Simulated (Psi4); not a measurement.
C2H6GeO: single-point calculation

System: C2H6GeO.
Method: B3LYP/def2-TZVPP, RKS (Psi4 1.11).

The geometry comes from this level: PBE0-D4/def2-TZVP.

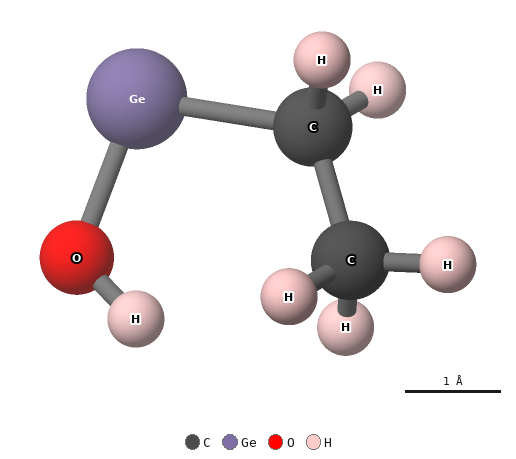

*The structure as given in the input (ball-and-stick view, seen at a tilt). Sticks mark near contacts.*

### Input (run.py)
```python
import psi4

psi4.set_memory('1600 MB')
psi4.set_num_threads(1)
psi4.set_output_file('psi4.out', False)

mol = psi4.geometry("""
0 1
C     -0.824700     0.531500     0.018600
C     -0.028700    -0.493800     0.806900
Ge     1.717500    -1.148700     0.045400
O      1.753200    -0.211400    -1.478100
H     -1.110900     0.152100    -0.967700
H     -1.752000     0.814600     0.524700
H     -0.257300     1.455500    -0.133500
H     -0.623500    -1.399400     0.989500
H      0.215100    -0.117700     1.810000
H      0.994400     0.366000    -1.612700
symmetry c1
""")

psi4.set_options(dict(basis='def2-TZVPP', scf_type='df', guess='sapgau'))

E, wfn = psi4.energy("b3lyp", return_wfn=True)
print('E =', round(E, 9))
```

Command:
```bash
python run.py
```

### Output
```
Psi4 1.11 release

   => Loading Basis Set <=

    Name: DEF2-TZVPP
    Role: ORBITAL
    Keyword: BASIS

         ---------------------------------------------------------
                                   SCF
                              RKS Reference
                        1 Threads,   1525 MiB Core
         ---------------------------------------------------------

  ==> Geometry <==

    Molecular point group: c1
    Full point group: C1

    Geometry (in Angstrom), charge = 0, multiplicity = 1:

       Center              X                  Y                   Z               Mass
    ------------   -----------------  -----------------  -----------------  -----------------
         C           -2.010124059507     1.253065021934     0.099999954537    12.000000000000
         C           -1.214124059507     0.227765021934     0.888299954537    12.000000000000
         GE           0.532075940493    -0.427134978066     0.126799954537    73.921177761000
         O            0.567775940493     0.510165021934    -1.396700045463    15.994914619570
         H           -2.296324059507     0.873665021934    -0.886300045463     1.007825032230
         H           -2.937424059507     1.536165021934     0.606099954537     1.007825032230
         H           -1.442724059507     2.177065021934    -0.052100045463     1.007825032230
         H           -1.808924059507    -0.677834978066     1.070899954537     1.007825032230
         H           -0.970324059507     0.603865021934     1.891399954537     1.007825032230
         H           -0.191024059507     1.087565021934    -1.531300045463     1.007825032230

  Running in c1 symmetry.

  Rotational constants: A =      0.26710  B =      0.11241  C =      0.08148 [cm^-1]
  Rotational constants: A =   8007.31046  B =   3370.03895  C =   2442.79175 [MHz]
  Nuclear repulsion =  262.294481412801304

  Charge       = 0
  Multiplicity = 1
  Electrons    = 58
  Nalpha       = 29
  Nbeta        = 29

  ==> Algorithm <==

  SCF Algorithm Type is DF.
  DIIS enabled.
  MOM disabled.
  Fractional occupation disabled.
  Guess Type is SAPGAU.
  Energy threshold   = 1.00e-06
  Density threshold  = 1.00e-06
  Integral threshold = 1.00e-12

  ==> Primary Basis <==

  Basis Set: DEF2-TZVPP
    Blend: DEF2-TZVPP
    Number of shells: 85
    Number of basis functions: 225
    Number of Cartesian functions: 253
    Spherical Harmonics?: true
    Max angular momentum: 3

  ==> DFT Potential <==

   => LibXC <=

    Version 7.1.2

   => Composite Functional: B3LYP <=

    B3LYP Hyb-GGA Exchange-Correlation Functional

    Deriv               =              1
    GGA                 =           TRUE
    Meta                =          FALSE

    Exchange Hybrid     =           TRUE
    MP2 Hybrid          =          FALSE

   => Exchange Functionals <=

    0.0800   Slater exchange
    0.7200         Becke 88

   => Exact (HF) Exchange <=

    0.2000               HF

   => Correlation Functionals <=

    0.1900   Vosko, Wilk & Nusair (VWN5_RPA)
    0.8100   Lee, Yang & Parr

   => LibXC Density Thresholds  <==

    XC_HYB_GGA_XC_B3LYP:  1.00E-15

   => Molecular Quadrature <=

    Radial Scheme          =       TREUTLER
    Pruning Scheme         =           NONE
    Nuclear Scheme         =       TREUTLER

    Blocking Scheme        =         OCTREE
    BS radius alpha        =              1
    Pruning alpha          =              1
    Radial Points          =             75
    Spherical Points       =            302
    Total Points           =         213950
    Total Blocks           =           1667
    Max Points             =            256
    Max Functions          =            217
    Weights Tolerance      =       1.00E-15

   => Loading Basis Set <=

    Name: (DEF2-TZVPP AUX)
    Role: JKFIT
    Keyword: DF_BASIS_SCF

   => Loading Basis Set <=

    Name: SAP_HELFEM_LARGE
    Role: ORBITAL
    Keyword: SAPGAU_BASIS

  ==> Integral Setup <==

  DFHelper Memory: AOs need 0.235 GiB; user supplied 0.235 GiB.
  SCF_SUBTYPE=INCORE selected. In-core MEM_DF algorithm will be used.
  Using in-core AOs.

  ==> MemDFJK: Density-Fitted J/K Matrices <==

    J tasked:                   Yes
    K tasked:                   Yes
    wK tasked:                   No
    Memory [MiB]:               240
    Algorithm:                 Core
    Schwarz Cutoff:           1E-12
    Mask sparsity (%):       3.0973
    Fitting Condition:        1E-10

   => Auxiliary Basis Set <=

  Basis Set: (DEF2-TZVPP AUX)
    Blend: DEF2-UNIVERSAL-JKFIT
    Number of shells: 171
    Number of basis functions: 601
    Number of Cartesian functions: 762
    Spherical Harmonics?: true
    Max angular momentum: 5

  Cached 50.0% of DFT collocation blocks in 0.517 [GiB].

  Minimum eigenvalue in the overlap matrix is 3.0481116213E-04.
  Reciprocal condition number of the overlap matrix is 3.5424950241E-05.
    Using symmetric orthogonalization.

  ==> Pre-Iterations <==

   -------------------------------------------------------
    Irrep   Nso     Nmo     Nalpha   Nbeta   Ndocc  Nsocc
   -------------------------------------------------------
     A        225     225      29      29      29       0
   -------------------------------------------------------
    Total     225     225      29      29      29       0
   -------------------------------------------------------

  ==> Iterations <==

                           Total Energy        Delta E     RMS |[F,P]|

   @DF-RKS iter   1: -2230.83031664999544   -2.23083e+03   7.75959e-03 DIIS/ADIIS
   @DF-RKS iter   2: -2226.23842299636908    4.59189e+00   1.38519e-02 DIIS/ADIIS
   @DF-RKS iter   3: -2232.00084918438506   -5.76243e+00   2.75537e-03 DIIS/ADIIS
   @DF-RKS iter   4: -2232.03562691021853   -3.47777e-02   2.61629e-03 DIIS/ADIIS
   @DF-RKS iter   5: -2232.17661249035382   -1.40986e-01   3.31882e-04 DIIS/ADIIS
   @DF-RKS iter   6: -2232.17988435688676   -3.27187e-03   9.39643e-05 DIIS
   @DF-RKS iter   7: -2232.18004690622183   -1.62549e-04   4.18941e-05 DIIS
   @DF-RKS iter   8: -2232.18008274182603   -3.58356e-05   7.38667e-06 DIIS
   @DF-RKS iter   9: -2232.18008400399822   -1.26217e-06   1.39531e-06 DIIS
   @DF-RKS iter  10: -2232.18008404457487   -4.05767e-08   4.90933e-07 DIIS
  Energy and wave function converged.

  ==> Post-Iterations <==

   Electrons on quadrature grid:
      Ntotal   =   57.9999689605 ; deviation = -3.104e-05

    Orbital Energies [Eh]
    ---------------------

    Doubly Occupied:

       1A   -398.735724     2A    -49.775443     3A    -44.298362
       4A    -44.295751     5A    -44.294443     6A    -19.125139
       7A    -10.175008     8A    -10.162467     9A     -6.209714
      10A     -4.386929    11A     -4.379749    12A     -4.374687
      13A     -1.211096    14A     -1.206836    15A     -1.202484
      16A     -1.201000    17A     -1.196599    18A     -0.979912
      19A     -0.762434    20A     -0.627558    21A     -0.524452
      22A     -0.453949    23A     -0.451808    24A     -0.400204
      25A     -0.375612    26A     -0.359503    27A     -0.331582
      28A     -0.316552    29A     -0.229638

    Virtual:

      30A     -0.073738    31A      0.005944    32A      0.034450
      33A      0.078398    34A      0.084168    35A      0.090350
      36A      0.104181    37A      0.110520    38A      0.116188
      39A      0.173531    40A      0.188045    41A      0.214006
      42A      0.219301    43A      0.227468    44A      0.251644
      45A      0.271692    46A      0.276132    47A      0.309497
      48A      0.321516    49A      0.323006    50A      0.336801
      51A      0.383275    52A      0.384140    53A      0.405172
      54A      0.422007    55A      0.423622    56A      0.451598
      57A      0.456493    58A      0.467295    59A      0.467660
      60A      0.513257    61A      0.521064    62A      0.561850
      63A      0.597940    64A      0.616735    65A      0.639111
      66A      0.648588    67A      0.695961    68A      0.724668
      69A      0.764385    70A      0.788264    71A      0.812147
      72A      0.859643    73A      0.876414    74A      0.885994
      75A      0.904172    76A      0.925701    77A      0.927531
      78A      0.933943    79A      0.945872    80A      0.970390
      81A      1.000231    82A      1.048078    83A      1.059164
      84A      1.068191    85A      1.095295    86A      1.116632
      87A      1.140040    88A      1.147656    89A      1.182459
      90A      1.203336    91A      1.221425    92A      1.247453
      93A      1.276442    94A      1.299273    95A      1.341422
      96A      1.380702    97A      1.394307    98A      1.413566
      99A      1.432269   100A      1.450548   101A      1.452021
     102A      1.459808   103A      1.488286   104A      1.501374
     105A      1.553524   106A      1.570703   107A      1.628989
     108A      1.667557   109A      1.823640   110A      1.887858
     111A      1.938664   112A      1.938967   113A      1.995652
     114A      2.042521   115A      2.047159   116A      2.087175
     117A      2.104906   118A      2.178699   119A      2.427192
     120A      2.485657   121A      2.503104   122A      2.504747
     123A      2.541270   124A      2.569402   125A      2.582727
     126A      2.586365   127A      2.663977   128A      2.683411
     129A      2.692350   130A      2.701783   131A      2.759846
     132A      2.785440   133A      2.826494   134A      2.842706
     135A      2.864860   136A      2.870926   137A      2.873776
     138A      2.920998   139A      2.994185   140A      3.015113
     141A      3.030702   142A      3.097808   143A      3.113665
     144A      3.151482   145A      3.183414   146A      3.185842
     147A      3.200013   148A      3.214238   149A      3.243496
     150A      3.287944   151A      3.345504   152A      3.390095
     153A      3.444397   154A      3.447470   155A      3.481519
     156A      3.502549   157A      3.534696   158A      3.555416
     159A      3.614538   160A      3.624916   161A      3.638990
     162A      3.706796   163A      3.750849   164A      3.784920
     165A      3.819982   166A      3.855440   167A      3.860298
     168A      3.897682   169A      3.933058   170A      3.961002
     171A      4.008178   172A      4.022912   173A      4.046854
     174A      4.071090   175A      4.079829   176A      4.111862
     177A      4.137840   178A      4.143403   179A      4.188295
     180A      4.231614   181A      4.264656   182A      4.291656
     183A      4.320045   184A      4.343539   185A      4.355508
     186A      4.437631   187A      4.567075   188A      4.569793
     189A      4.635611   190A      4.644307   191A      4.804740
     192A      4.806214   193A      4.874427   194A      4.896958
     195A      4.912297   196A      4.974236   197A      5.003875
     198A      5.166415   199A      5.183669   200A      5.201461
     201A      5.220241   202A      5.283836   203A      5.313490
     204A      5.344491   205A      5.390646   206A      5.412843
     207A      5.432843   208A      5.465714   209A      5.508832
     210A      5.515764   211A      5.644659   212A      5.646450
     213A      5.684847   214A      5.925729   215A      6.407243
     216A      6.494751   217A      6.517035   218A      6.649316
     219A      6.655954   220A      6.975842   221A      7.176538
     222A      7.396150   223A     23.099358   224A     23.587686
     225A     43.654318

    Final Occupation by Irrep:
              A
    DOCC [    29 ]
    NA   [    29 ]
    NB   [    29 ]

  @DF-RKS Final Energy: -2232.18008404457487

   => Energetics <=

    Nuclear Repulsion Energy =            262.2944814128013036
    One-Electron Energy =               -3627.5347233780548777
    Two-Electron Energy =                1214.2611175629940590
    DFT Exchange-Correlation Energy =     -81.2009596423157234
    Empirical Dispersion Energy =           0.0000000000000000
    VV10 Nonlocal Energy =                  0.0000000000000000
    Total Energy =                      -2232.1800840445753238

Computation Completed

Properties will be evaluated at   0.000000,   0.000000,   0.000000 [a0]

Properties computed using the SCF density matrix

 Multipole Moments:

 ------------------------------------------------------------------------------------
     Multipole            Electronic (a.u.)      Nuclear  (a.u.)        Total (a.u.)
 ------------------------------------------------------------------------------------

 L = 1.  Multiply by 2.5417464519 to convert [e a0] to [Debye]
 Dipole X            :         13.3269610          -14.0285623           -0.7016013
 Dipole Y            :         -9.0644106            9.2567691            0.1923586
 Dipole Z            :          0.5835484           -0.1653560            0.4181924
 Magnitude           :                                                    0.8391252

 ------------------------------------------------------------------------------------

	total time  =         14 seconds =       0.23 minutes
```

### Standard output
```
E = -2232.180084045
```

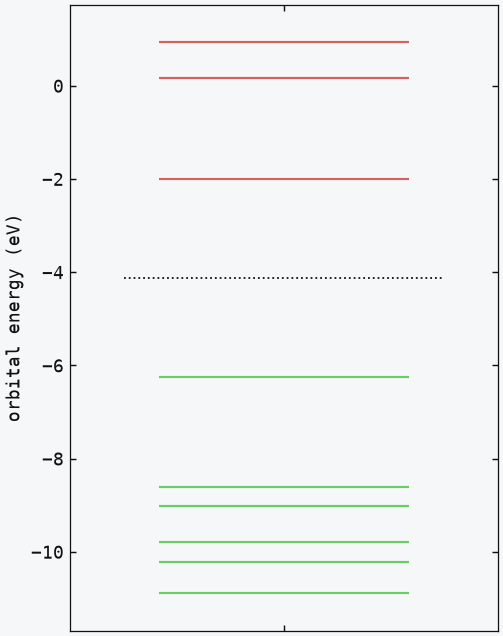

*Orbital energies near the frontier; the dotted line parts filled from empty levels, and levels within 0.02 eV of each other stand side by side.*

Highest filled −6.25 eV, lowest empty −2.01 eV, 4.24 eV apart.

### Key numbers

| quantity | value |
| --- | --- |
| outcome | converged |
| total energy | −2232.180084 hartree |
| basis functions | 225 |
| HOMO | −6.25 eV |
| LUMO | −2.01 eV |
| dipole moment | 2.13 D |
| hardware | 1 thread of Intel Xeon (Granite Rapids), 16 GiB of memory available, shared host |
| wall time | 16 s |
| peak memory | 1 GiB |
